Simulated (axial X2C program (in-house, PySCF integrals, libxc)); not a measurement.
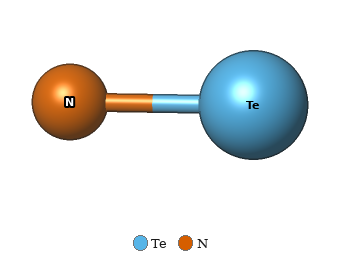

Figure 1. The molecule at the reference distance of 1.949 Å.

**Run report: TeN⁻, relativistic diatomic calculation**

- system: TeN⁻, single determinant with Ω = 2 (not the lowest found). The distance is the PBE0 minimum at charge −1.
- method: expectation values, HF and Kohn-Sham, two-component X2C with atomic mean-field Coulomb and Gaunt terms, Te dyall-acv3z, N dyall-av3z (cores contracted) (axial X2C program (in-house, PySCF integrals, libxc))

The program's output:
```
two-component X2C + atomic mean field  PBE0
basis functions 197  fitting functions 989  grid points 5075
iter        total energy     max residual
   1      -6845.308009449     3.72e-06
   2      -6845.308009450     7.18e-06
converged
one-electron -9598.12246160  Coulomb 2842.17618822  exact exchange -45.32837577  xc functional -138.81662381  nuclear repulsion 98.83042831  atomic mean-field constant -4.04716480
```

Expectation values by level of theory:

| quantity | PBE0 | HF | LDA | BP86 | B3LYP |
| --- | --- | --- | --- | --- | --- |
| effective field for an electron dipole moment (GV/cm) | 0.652 | 0.0522 | 0.747 | 0.707 | 0.594 |
| field gradient at the first nucleus (a.u.) | 3.24 | 5.78 | 2.75 | 2.66 | 3.29 |
| field gradient at the second nucleus (a.u.) | 0.142 | −0.239 | 0.227 | 0.221 | 0.139 |
| A∥/gI, first nucleus (MHz) | 392 | 190 | 481 | 456 | 412 |
| A∥/gI, second nucleus (MHz) | 174 | 216 | 158 | 156 | 172 |

Each column comes from one determinant with 2 or more unpaired spinors, which can mix states, in a basis with contracted cores. The levels disagree widely: the effective field runs from 0.0522 to 0.747 GV/cm, A∥/gI at the first nucleus runs from 190 to 481 MHz, the field gradient at the first nucleus runs from 2.66 to 5.78 a.u. and the field gradient at the second nucleus runs from −0.239 to 0.227 a.u. They may not all have settled in the same state, and these values aren't reliable properties of the molecule.

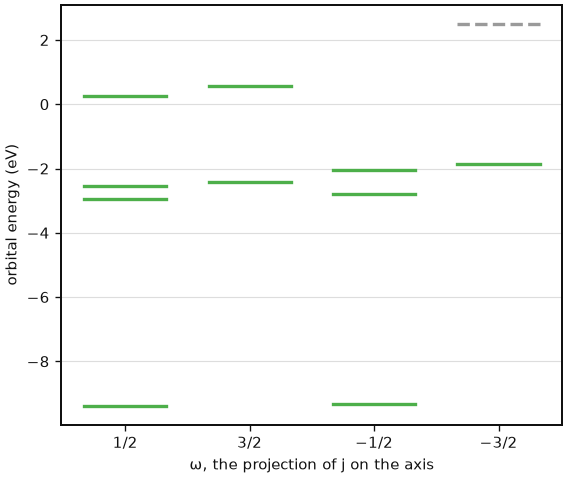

Figure 2. Orbital energies (PBE0) near the frontier at 1.95 Å, filled (solid) and empty (dashed). The highest filled spinor (3/2; 43 % Te p, 36 % N p) lies at 0.58 eV, the lowest empty one (−3/2; 39 % Te p, 38 % N p) at 2.51 eV. A filled level above zero is held only by the finite basis .

Input file:
```
{"zs": [52, 7], "q": -1, "bas": ["dyall-acv3z", "dyall-av3z"], "r0": 1.88, "levels": ["PBE0", "HF", "LDA", "BP86", "B3LYP"], "nst": 3}
```

The line is the task of a batch: nuclear charges, charge, bases, the levels to run, a first guess of the distance and further settings. This report covers the levels named above. The log is that of the reference distance, started from orbitals converged before.

Launched within a batch (the task file carries these settings):
```bash
python <driver script> task.json out
```

Results in brief:

- outcome: converged; the levels of theory disagree widely; a filled level lies above zero
- hardware: 1 thread of Arm Neoverse V1, 112 GiB of memory available, shared host
- wall time: 4.1 s
- peak memory: 0.39 GiB

Notes:

The highest filled level (PBE0, up to 0.58 eV) lies above zero. That is common for anions, where the functional's self-interaction leaves the outer electrons unbound; only the finite basis holds them, so such levels depend on it.
